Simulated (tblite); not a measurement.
**C6H4BClF2: nudged elastic band**

C6H4BClF2, SMILES C=C1C(=C)C(B(F)F)=C1Cl, computed with GFN2-xTB climbing-image nudged elastic band, gas phase (tblite 0.8.0).

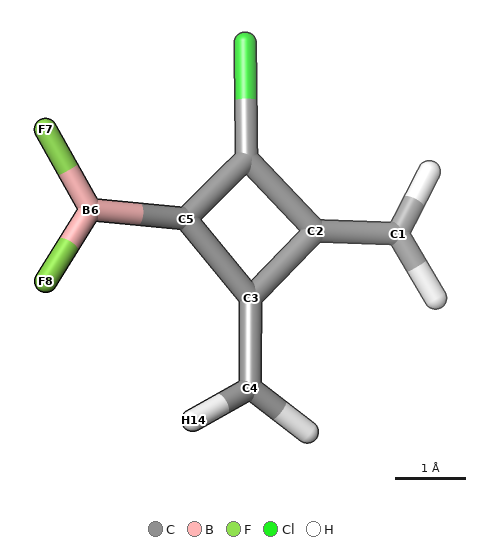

Fig. 1: The structure as given in the input (stick view, seen at a tilt; atoms are numbered from 1 in the order of the input). Bond lengths as drawn: B–C 1.53 Å, B–F 1.32 Å, C–C 1.32 to 1.49 Å, C–Cl 1.68 Å and C–H 1.08 Å.

Summary

- outcome: converged
- forward barrier: 0.202 eV
- hardware: 1 CPU thread, shared host
- wall time: 1.7 s
- peak memory: 0.19 GiB

Input file
```
{"job": {"xc": "GFN2-xTB", "basis": "xTB", "kind": "neb"}, "charge": 0, "multiplicity": 1}
C     -2.468416    -0.127613     0.276173
C     -1.156506    -0.234991     0.143552
C      0.005858     0.679318    -0.058837
C      0.175610     1.982137    -0.185855
C      0.899914    -0.512491    -0.055878
B      2.410780    -0.720250    -0.202733
F      2.981308    -1.912020    -0.167698
F      3.257027     0.279989    -0.376696
C     -0.184632    -1.335842     0.130582
Cl    -0.373302    -2.998261     0.290307
H     -2.957702     0.830424     0.248809
H     -3.088884    -0.996713     0.415922
H     -0.657386     2.662659    -0.152774
H      1.155652     2.403181    -0.327040
```

The first line tells a small driver script what to run in tblite; the rest is the geometry in Å.

Run as:
```bash
OMP_NUM_THREADS=1 python <driver script> task.json out
```

Output
```
image   E - E0 / eV
  0       0.0000
  1       0.0565
  2       0.1595
  3       0.2018
  4       0.1330
  5       0.0345
  6       0.0000
```

Hardware: one thread of Arm Neoverse V1. The machine was shared with other jobs.
